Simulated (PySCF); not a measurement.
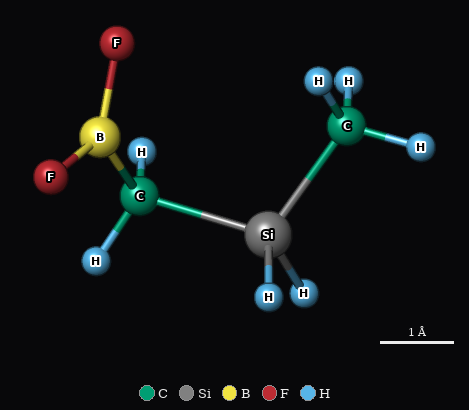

*The structure as given in the input (ball-and-stick view, seen at a tilt).*

# Run report: C2H7BF2Si, spin–spin coupling calculation

The run: spin–spin coupling calculation of C2H7BF2Si, SMILES C[SiH2]CB(F)F. Method and program: B3LYP/def2-TZVP indirect spin-spin coupling, non-relativistic, gas phase (PySCF 2.14.0).

The geometry comes from this level: PBE0-D3(BJ)/def2-SVP.

### The program's output
```
coarse grid: 11400 points
cycle   1  E = -594.6664826444  dE =  3.566e-01  |g| = 8.103e-01  |ddm| = 2.612e+00
cycle   2  E = -594.5633544760  dE =  1.031e-01  |g| = 1.162e+00  |ddm| = 1.022e+00
cycle   3  E = -594.7822135317  dE = -2.189e-01  |g| = 9.218e-02  |ddm| = 5.925e-01
cycle   4  E = -594.7835807857  dE = -1.367e-03  |g| = 3.628e-02  |ddm| = 6.768e-02
cycle   5  E = -594.7838633447  dE = -2.826e-04  |g| = 5.203e-03  |ddm| = 2.425e-02
cycle   6  E = -594.7838707783  dE = -7.434e-06  |g| = 8.918e-04  |ddm| = 5.093e-03
final grid: 106368 points
cycle   7  E = -594.7767852818  dE = -1.212e-04  |g| = 6.112e-03  |ddm| = 4.939e-02
cycle   8  E = -594.7767809528  dE =  4.329e-06  |g| = 7.453e-03  |ddm| = 8.252e-03
cycle   9  E = -594.7767931179  dE = -1.217e-05  |g| = 3.490e-04  |ddm| = 4.538e-03
cycle  10  E = -594.7767931305  dE = -1.263e-08  |g| = 2.418e-04  |ddm| = 3.363e-04
cycle  11  E = -594.7767931409  dE = -1.044e-08  |g| = 4.549e-05  |ddm| = 1.506e-04
cycle  12  E = -594.7767931413  dE = -3.984e-10  |g| = 1.377e-05  |ddm| = 3.553e-05
```

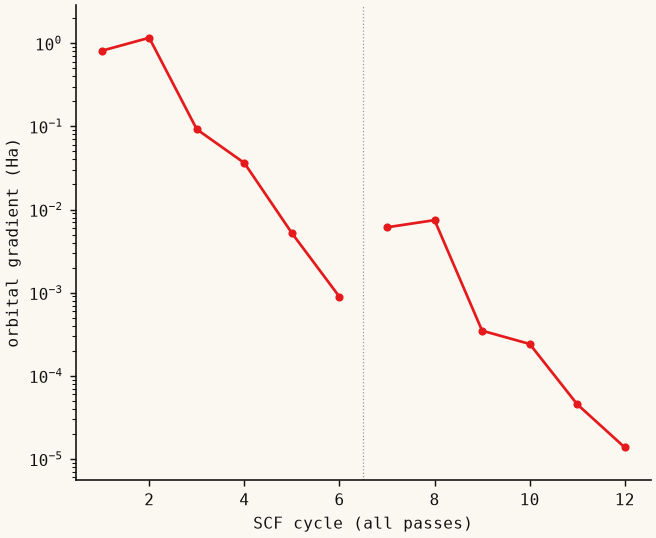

*Convergence of the self-consistent field: orbital gradient against the SCF cycle. The dotted line marks the change from a coarse to the final integration grid.*

The first 6 cycles use a coarse grid, the final grid takes over at cycle 7, and the field converges after 12 cycles in all.

```
converged SCF energy = -594.7767931413

Indirect spin-spin couplings (Hz)
  i      j    bonds     total        FC       PSO       DSO        SD
  0 C    1 Si   1    -44.608   -45.194     2.050    -0.070    -1.393
  0 C    2 C    2      2.781     2.911    -0.120    -0.010         -
  0 C    3 B    3      0.109     0.104    -0.034     0.046    -0.007
  0 C    5 F    4      0.651     0.890    -0.281     0.106    -0.064
  0 C    6 H    1    123.784   121.331     1.833     0.621         -
  0 C    7 H    1    122.626   120.138     1.840     0.649         -
  0 C    8 H    1    123.816   121.369     1.769     0.679         -
  0 C    9 H    2      6.929     7.116     0.062    -0.249         -
  0 C   10 H    2      6.791     6.971     0.048    -0.228         -
  0 C   11 H    3      0.595     0.594    -0.017     0.017         -
  0 C   12 H    3      5.805     5.986     0.213    -0.394         -
  1 Si   2 C    1    -25.672   -26.326     1.964    -0.095    -1.215
  1 Si   3 B    2      2.969     3.065     0.015    -0.064    -0.046
  1 Si   4 F    3     -1.506    -0.315    -0.747     0.054    -0.499
  1 Si   5 F    3     -0.646     0.516    -0.400     0.042    -0.804
  1 Si   6 H    2      4.835     4.692     0.191     0.134    -0.182
  1 Si   7 H    2      6.550     6.400     0.197     0.119    -0.165
  1 Si   8 H    2      6.166     6.026     0.198     0.104    -0.161
  1 Si   9 H    1   -170.111  -170.352     0.710    -0.239    -0.230
  1 Si  10 H    1   -162.543  -162.694     0.638    -0.259    -0.228
  1 Si  11 H    2      9.403     9.281     0.225     0.045    -0.148
  1 Si  12 H    2      8.011     7.848     0.246     0.065    -0.148
  2 C    3 B    1     84.626    85.881    -1.813     0.391     0.168
  2 C    4 F    2     29.772    37.146    -7.748    -0.047     0.421
  2 C    5 F    2     30.212    37.627    -7.761    -0.032     0.377
  2 C    6 H    3      6.242     6.412     0.197    -0.368         -
  2 C    7 H    3      0.169     0.165    -0.009     0.013         -
  2 C    8 H    3      0.476     0.483    -0.020     0.012         -
  2 C    9 H    2      3.734     3.880     0.002    -0.148         -
  2 C   10 H    2      7.447     7.584     0.002    -0.138         -
  2 C   11 H    1    121.179   118.290     1.960     0.930         -
  2 C   12 H    1    124.571   121.783     1.881     0.907         -
  3 B    4 F    1   -135.798   -90.059   -46.486     1.025    -0.278
  3 B    5 F    1   -136.475   -91.357   -45.880     1.048    -0.286
  3 B    6 H    4     -0.239    -0.172     0.157    -0.222    -0.001
  3 B    9 H    3      6.579     6.697     0.217    -0.348     0.014
  3 B   10 H    3      0.356     0.309    -0.166     0.207     0.006
  3 B   11 H    2     -7.388    -7.225    -0.432     0.205     0.064
  3 B   12 H    2     -7.259    -7.060    -0.424     0.171     0.054
  4 F    5 F    2   -215.242     4.897  -223.451    -0.886     4.199
  4 F    7 H    5     -0.215     0.115     0.562    -0.861    -0.031
  4 F    9 H    4      0.525     0.868     0.733    -1.071    -0.005
  4 F   10 H    4      0.199     0.128    -0.344     0.366     0.049
  4 F   11 H    3     14.920    16.828    -0.322    -1.586     0.000
  4 F   12 H    3     -0.550     1.972    -2.242     0.070    -0.351
  5 F    6 H    5      1.991     2.118     0.547    -0.702     0.029
  5 F    7 H    5     -0.289    -0.082    -0.452     0.265    -0.019
  5 F    8 H    5      3.585     3.334    -0.960     1.362    -0.151
  5 F    9 H    4      0.993     1.443     0.702    -1.145    -0.007
  5 F   10 H    4     -0.229    -0.159     0.449    -0.603     0.083
  5 F   11 H    3     -0.445     1.914    -2.175     0.123    -0.307
  5 F   12 H    3     18.112    20.114    -0.333    -1.644    -0.025
  6 H    7 H    2    -12.940   -12.994     2.460    -2.406         -
  6 H    8 H    2    -12.912   -12.972     2.392    -2.332         -
  6 H    9 H    3      0.099     0.284     0.351    -0.536         -
  6 H   10 H    3      0.611     0.750     0.250    -0.388         -
  6 H   11 H    4     -0.442    -0.090     0.872    -1.224         -
  6 H   12 H    4      0.996     1.487     1.089    -1.580         -
  7 H    8 H    2    -12.999   -13.099     2.283    -2.183         -
  7 H    9 H    3      0.989     1.142     0.263    -0.416         -
  7 H   10 H    3      9.765    10.636     1.416    -2.288         -
  7 H   11 H    4      0.161    -0.073    -0.724     0.957         -
  7 H   12 H    4     -0.577    -0.229     0.887    -1.235         -
  8 H    9 H    3      9.998    10.870     1.408    -2.280         -
  8 H   10 H    3      0.515     0.674     0.229    -0.388         -
  8 H   12 H    4     -0.575    -0.197     0.967    -1.345         -
  9 H   10 H    2      7.941     8.749     0.897    -1.706         -
  9 H   11 H    3      2.464     2.551     0.102    -0.189         -
  9 H   12 H    3      2.010     2.071     0.085    -0.147         -
 10 H   11 H    3      8.166     9.020     1.388    -2.242         -
 10 H   12 H    3      0.673     0.759     0.121    -0.207         -
 11 H   12 H    2     -9.116    -9.375     2.233    -1.974         -
```

This output came from the following input.

### Input
```
{"job": {"kind": "j", "xc": "B3LYP", "basis": "def2-TZVP"}, "charge": 0, "multiplicity": 1}
C     -1.729010     0.489596    -0.054949
Si    -0.538452    -0.937155    -0.316133
C      1.205828    -0.442093     0.246194
B      1.689298     0.780664    -0.565517
F      2.402246     0.662007    -1.674499
F      1.358813     2.017362    -0.220388
H     -2.738236     0.234456    -0.412054
H     -1.799925     0.747407     1.013233
H     -1.389960     1.387431    -0.594388
H     -0.972916    -2.138749     0.461740
H     -0.489969    -1.311698    -1.764083
H      1.132536    -0.196612     1.317645
H      1.869844    -1.308971     0.111046
```

The first line tells a small driver script what to run in PySCF; the rest is the geometry in Å.

Command:
```bash
OMP_NUM_THREADS=1 python <driver script> task.json out
```

### Summary

- outcome: converged
- total energy: −594.776793 hartree
- HOMO: −8.91 eV
- LUMO: −0.17 eV
- dipole moment: 1.66 D
- hardware: 1 CPU thread, shared host
- wall time: 53 s
- peak memory: 0.96 GiB

Hardware used: one thread of Arm Neoverse V2. The machine was shared with other jobs.
